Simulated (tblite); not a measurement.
# One shape, several levels: C2H6B2 (SMILES CC1BB1)

We compute a comparison of 3 runs (GFN2-xTB, GFN1-xTB, IPEA1-xTB) of C2H6B2. 

The results are computed with tblite 0.8.0.

## 1. The structure to begin with

The species is C2H6B2 (10 atoms), meant as a singlet with charge 0. SMILES: `CC1BB1`. One bond was lengthened or shortened from a relaxed shape.

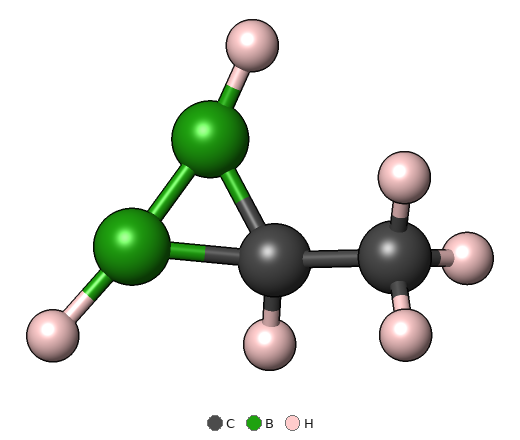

Viewed from a chosen angle; carbon dark grey, boron green, hydrogen pink.

## 2. Energy and forces at GFN2-xTB (run 1)

xtb_job.py

```python
import json
import numpy as np
from ase import Atoms
from ase.units import Bohr
from tblite.ase import TBLite
from ase.units import kJ, mol as mol_
from ase.units import Debye

atoms = Atoms(["C", "C", "B", "B", "H", "H", "H", "H", "H", "H"], positions=Bohr * np.array([
    [-2.036087, 1.652955, 0.037715],
    [-0.176805, -0.523367, -0.059568],
    [1.588899, -0.853635, 2.250641],
    [2.714949, -1.434215, -0.331518],
    [-2.253425, 2.500799, -1.830959],
    [-3.895616, 1.000980, 0.646301],
    [-1.408018, 3.112145, 1.339982],
    [-0.877080, -1.858421, -1.469398],
    [1.378308, 0.158219, 4.187232],
    [3.749991, -2.502073, -2.373572],
]))
start = atoms.get_positions()

atoms.calc = TBLite(method="GFN2-xTB", charge=0, accuracy=0.1)
print(f"E: {atoms.get_potential_energy() / (kJ / mol_):.6f} kJ/mol")
print(f"Dipole: {np.linalg.norm(atoms.get_dipole_moment()) / Debye:.4f} D")
for a, q in zip(atoms, atoms.get_charges()):
    print(f"{a.symbol}{a.index + 1} {q:+.4f}")
print("Forces (eV/angstrom):")
for a, F in zip(atoms, atoms.get_forces()):
    print(f"{a.symbol:<2} {F[0]:11.6f} {F[1]:11.6f} {F[2]:11.6f}")
json.dump(dict(energy=atoms.get_potential_energy(), forces=atoms.get_forces().tolist(), dipole=atoms.get_dipole_moment().tolist(), charges=atoms.get_charges().tolist(),
               symbols=atoms.get_chemical_symbols(), start=start.tolist(), final=atoms.positions.tolist()), open("results.json", "w"))
```

On the command line:

```sh
python xtb_job.py
```

The log of the run:

```text
------------------------------------------------------------
  cycle        total energy    energy error   density error
------------------------------------------------------------
      1     -9.635436484379  -9.7791822E+00   3.8168009E-01
      2     -9.641891943583  -6.4554592E-03   2.3455092E-01
      3     -9.457255900299   1.8463604E-01   1.6193659E-01
      4     -9.694712298358  -2.3745640E-01   3.8311602E-02
      5     -9.695012337967  -3.0003961E-04   3.0389750E-02
      6     -9.696093104962  -1.0807670E-03   8.8005316E-03
      7     -9.696143353925  -5.0248962E-05   3.2107854E-03
      8     -9.696226415372  -8.3061448E-05   1.2767166E-03
      9     -9.696228148868  -1.7334953E-06   5.8140231E-04
     10     -9.696230434944  -2.2860767E-06   8.3959716E-05
     11     -9.696230456898  -2.1953834E-08   3.7354146E-05
     12     -9.696230468778  -1.1879582E-08   7.7366482E-06
     13     -9.696230468925  -1.4738433E-10   6.1779131E-06
     14     -9.696230469348  -4.2260062E-10   4.5341925E-07
------------------------------------------------------------

 total:                                   0.006 sec
E: -25457.449595 kJ/mol
Dipole: 1.5831 D
C1 -0.0893
C2 -0.1312
B3 +0.1267
B4 +0.1631
H5 +0.0273
H6 +0.0343
H7 +0.0340
H8 +0.0513
H9 -0.0879
H10 -0.1282
Forces (eV/angstrom):
C     0.001167   -0.001718   -0.007790
C     0.070057   -0.006950   -0.038394
B     0.037990   -0.030311   -0.044596
B     0.860272   -0.980110   -1.880895
H    -0.000638    0.000035   -0.004511
H     0.001427   -0.004726   -0.001683
H     0.000769    0.001228    0.004179
H     0.031634   -0.010134    0.001700
H     0.020584   -0.005193   -0.007693
H    -1.023261    1.037878    1.979681
```

It took 0.33 s on 1 thread of Intel Xeon at 2.70GHz, shared host.

## 3. Energy and forces at GFN1-xTB (run 2)

xtb_job.py

```python
import json
import numpy as np
from tblite.interface import Calculator

symbols = ["C", "C", "B", "B", "H", "H", "H", "H", "H", "H"]
numbers = np.array([6, 6, 5, 5, 1, 1, 1, 1, 1, 1])
positions = np.array([  # bohr
    [-2.036087, 1.652955, 0.037715],
    [-0.176805, -0.523367, -0.059568],
    [1.588899, -0.853635, 2.250641],
    [2.714949, -1.434215, -0.331518],
    [-2.253425, 2.500799, -1.830959],
    [-3.895616, 1.000980, 0.646301],
    [-1.408018, 3.112145, 1.339982],
    [-0.877080, -1.858421, -1.469398],
    [1.378308, 0.158219, 4.187232],
    [3.749991, -2.502073, -2.373572],
])

calculator = Calculator("GFN1-xTB", numbers, positions, charge=0, uhf=0)
calculator.set("accuracy", 0.1)
result = calculator.singlepoint()

print(f"E(total): {result.get('energy') * 27.211386:.8f} eV")
eps = np.atleast_2d(result.get("orbital-energies")) * 27.211386
occ = np.atleast_2d(result.get("orbital-occupations"))
filled = occ.sum(axis=0) if eps.shape[0] == 1 else occ[0]
homo = np.nonzero(filled > 0.5)[0].max()
print("  MO   occupation   energy/eV")
for i in range(max(0, homo - 4), min(eps.shape[1], homo + 5)):
    print(f"{i + 1:4d} {filled[i]:10.4f} {eps[0, i]:12.4f}")
mu = result.get("dipole") * 2.541746
print(f"Dipole moment: {np.linalg.norm(mu):.4f} D, components " + " ".join(f"{c:.4f}" for c in mu))
q = result.get("charges")
g = result.get("gradient")
print("atom     charge      dE/dx        dE/dy        dE/dz   (Eh/bohr)")
for i, s in enumerate(symbols):
    print(f"{s:<2}{i + 1:<3} {q[i]:9.4f} {g[i, 0]:12.7f} {g[i, 1]:12.7f} {g[i, 2]:12.7f}")
print(f"gradient norm {np.linalg.norm(g):.6f} Eh/bohr")
out = {k: np.asarray(result.get(k)).tolist() for k in ("energy", "gradient", "charges", "dipole", "orbital-energies", "orbital-occupations")}
out.update(symbols=symbols, positions=(positions * 0.529177210903).tolist())
json.dump(out, open("results.json", "w"))
```

On the command line:

```sh
python xtb_job.py
```

The log of the run:

```text
------------------------------------------------------------
  cycle        total energy    energy error   density error
------------------------------------------------------------
      1     -10.15957019585  -1.0318385E+01   6.0831744E-01
      2     -10.16124357109  -1.6733752E-03   3.6331849E-01
      3     -10.16129499291  -5.1421828E-05   1.0656532E-02
      4     -10.16140975942  -1.1476651E-04   3.8757141E-03
      5     -10.16141966302  -9.9035963E-06   7.4870309E-04
      6     -10.16141998875  -3.2572925E-07   1.3331693E-04
      7     -10.16141999944  -1.0695215E-08   2.7228040E-05
      8     -10.16141999991  -4.6927795E-10   6.0808063E-06
      9     -10.16141999995  -3.1947778E-11   4.9330896E-07
------------------------------------------------------------

 total:                                   0.006 sec
E(total): -276.50632193 eV
  MO   occupation   energy/eV
   6     2.0000     -13.8884
   7     2.0000     -13.1740
   8     2.0000     -12.8261
   9     2.0000     -11.1896
  10     2.0000     -10.9295
  11     0.0000      -8.0470
  12     0.0000      -4.8157
  13     0.0000      -3.5891
  14     0.0000      -2.5517
Dipole moment: 1.7421 D, components -1.4823 0.3582 -0.8423
atom     charge      dE/dx        dE/dy        dE/dz   (Eh/bohr)
C 1     -0.0617    0.0039736   -0.0023678    0.0005846
C 2     -0.1098    0.0103598   -0.0038043    0.0043966
B 3      0.0446   -0.0009085    0.0092078    0.0026785
B 4      0.1048   -0.0302862    0.0175796    0.0343195
H 5      0.0315   -0.0007925    0.0006056    0.0007882
H 6      0.0334    0.0005929    0.0009703   -0.0003123
H 7      0.0304   -0.0008640   -0.0010876   -0.0013803
H 8      0.0623   -0.0003040    0.0012730    0.0010438
H 9     -0.0561   -0.0033227   -0.0034521   -0.0023594
H 10    -0.0794    0.0215517   -0.0189246   -0.0397591
gradient norm 0.071424 Eh/bohr
```

It took 0.23 s on 1 thread of Intel Xeon at 2.70GHz, shared host.

## 4. Energy and forces at IPEA1-xTB (run 3)

calc.py

```python
import json
import numpy as np
from tblite.interface import Calculator
from tblite.interface import symbols_to_numbers

geometry = """
C     -1.077451     0.874706     0.019958
C     -0.093561    -0.276954    -0.031522
B      0.840809    -0.451724     1.190988
B      1.436689    -0.758954    -0.175432
H     -1.192461     1.323366    -0.968902
H     -2.061471     0.529696     0.342008
H     -0.745091     1.646876     0.709088
H     -0.464131    -0.983434    -0.777572
H      0.729369     0.083726     2.215788
H      1.984410    -1.324040    -1.256040
"""
lines = [l.split() for l in geometry.strip().splitlines()]
symbols = [l[0] for l in lines]
numbers = np.array(symbols_to_numbers(symbols))
positions = np.array([l[1:4] for l in lines], float) / 0.529177210903

xtb = Calculator("IPEA1-xTB", numbers, positions, charge=0, uhf=0)
xtb.set("accuracy", 0.1)
xtb.add("spin-polarization", 1.0)
result = xtb.singlepoint()

print(f"total energy: {result.get('energy') * 27.211386:.8f} eV")
eps = np.atleast_2d(result.get("orbital-energies")) * 27.211386
occ = np.atleast_2d(result.get("orbital-occupations"))
filled = occ.sum(axis=0) if eps.shape[0] == 1 else occ[0]
homo = np.nonzero(filled > 0.5)[0].max()
print("  MO   occupation   energy/eV")
for i in range(max(0, homo - 4), min(eps.shape[1], homo + 5)):
    print(f"{i + 1:4d} {filled[i]:10.4f} {eps[0, i]:12.4f}")
mu = result.get("dipole") * 2.541746
print(f"|mu|: {np.linalg.norm(mu):.4f} D, components " + " ".join(f"{c:.4f}" for c in mu))
q = result.get("charges")
g = result.get("gradient")
print("atom     charge      dE/dx        dE/dy        dE/dz   (Eh/bohr)")
for i, s in enumerate(symbols):
    print(f"{s:<2}{i + 1:<3} {q[i]:9.4f} {g[i, 0]:12.7f} {g[i, 1]:12.7f} {g[i, 2]:12.7f}")
print(f"gradient norm {np.linalg.norm(g):.6f} Eh/bohr")
out = {k: np.asarray(result.get(k)).tolist() for k in ("energy", "gradient", "charges", "dipole", "orbital-energies", "orbital-occupations")}
out.update(symbols=symbols, positions=(positions * 0.529177210903).tolist())
json.dump(out, open("results.json", "w"))
```

On the command line:

```sh
python calc.py
```

The log of the run:

```text
------------------------------------------------------------
  cycle        total energy    energy error   density error
------------------------------------------------------------
      1     -11.21645352499  -1.1457790E+01   4.0053868E-01
      2     -11.22420827251  -7.7547475E-03   2.4024073E-01
      3     -11.13166490908   9.2543363E-02   1.0021483E-01
      4     -11.22961736169  -9.7952453E-02   1.7388638E-02
      5     -11.23264892954  -3.0315679E-03   3.2090201E-03
      6     -11.23268684624  -3.7916696E-05   1.7773830E-03
      7     -11.23269750859  -1.0662352E-05   6.9990740E-04
      8     -11.23269930078  -1.7921958E-06   3.5023121E-04
      9     -11.23269986274  -5.6195503E-07   2.5263393E-05
     10     -11.23269986444  -1.7031265E-09   3.7751391E-06
     11     -11.23269986453  -9.2052588E-11   1.1502749E-06
------------------------------------------------------------

 total:                                   0.012 sec
total energy: -305.65733184 eV
  MO   occupation   energy/eV
   6     1.0000     -15.4163
   7     1.0000     -14.9261
   8     1.0000     -14.4682
   9     1.0000     -12.5949
  10     1.0000     -12.4579
  11     0.0000      -8.4740
  12     0.0000      -6.4550
  13     0.0000      -5.8530
  14     0.0000      -4.8407
|mu|: 3.8317 D, components -3.3121 0.9252 -1.6899
atom     charge      dE/dx        dE/dy        dE/dz   (Eh/bohr)
C 1     -0.0406    0.0069065    0.0012543   -0.0017991
C 2     -0.0099    0.0246672   -0.0131829    0.0090336
B 3     -0.1225   -0.0023008   -0.0023134   -0.0427523
B 4     -0.0725   -0.0610977    0.0500608    0.0925861
H 5      0.0522   -0.0024936    0.0019040    0.0017686
H 6      0.0510    0.0011681    0.0015694   -0.0002730
H 7      0.0460   -0.0003242   -0.0020520   -0.0012640
H 8      0.1066   -0.0005414   -0.0001909    0.0100473
H 9     -0.0020    0.0007405   -0.0059686   -0.0087160
H 10    -0.0083    0.0332754   -0.0310807   -0.0586313
gradient norm 0.152686 Eh/bohr
```

Wall time 0.29 s (1 thread of Intel Xeon at 2.70GHz, shared host).

## 5. The series

| run | level | spin polarization | energy (Eh) | dipole moment (D) | largest force (eV/Å) | wall time |
| --- | --- | --- | --- | --- | --- | --- |
| 1 | GFN2-xTB | – | -9.696230 | 1.58 | 2.458 | 0.33 s |
| 2 | GFN1-xTB | – | -10.161420 | 1.74 | 2.521 | 0.23 s |
| 3 | IPEA1-xTB | 1 | -11.232700 | 3.83 | 6.258 | 0.29 s |

## 6. Results

```
                       quantity         value
            run 3: total energy  -11.23270 Eh
           run 3: dipole moment        3.83 D
             run 3: HOMO energy     -12.46 eV
             run 3: LUMO energy      -8.47 eV
           run 3: HOMO–LUMO gap       3.98 eV
run 3: largest force on an atom    6.258 eV/Å
```

In words: The dipole moment runs from 1.58 D (GFN2-xTB) to 3.83 D (IPEA1-xTB). All runs together took 0.85 s, the longest 0.33 s.
